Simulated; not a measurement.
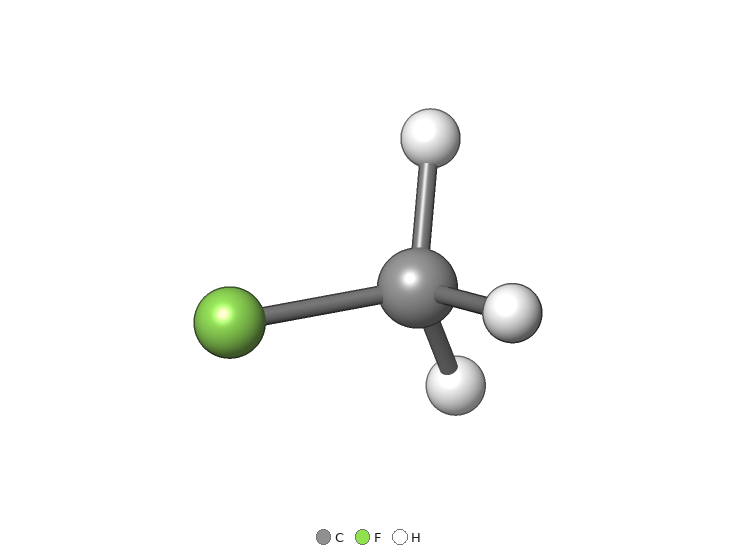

The geometry was computed by an optimisation with PBE0-D4/def2-TZVP. No frequency run is at hand to confirm it as a minimum. Properties computed with RKS PBE0-D4/def2-TZVP.

Computed properties:

The species is CH3F.
- dipole moment: 1.79 D

Time and hardware: the PBE0-D4/def2-TZVP relaxation behind this (5 atoms in its input) took 5 s on 2 threads (processor not recorded). The program was a development build.
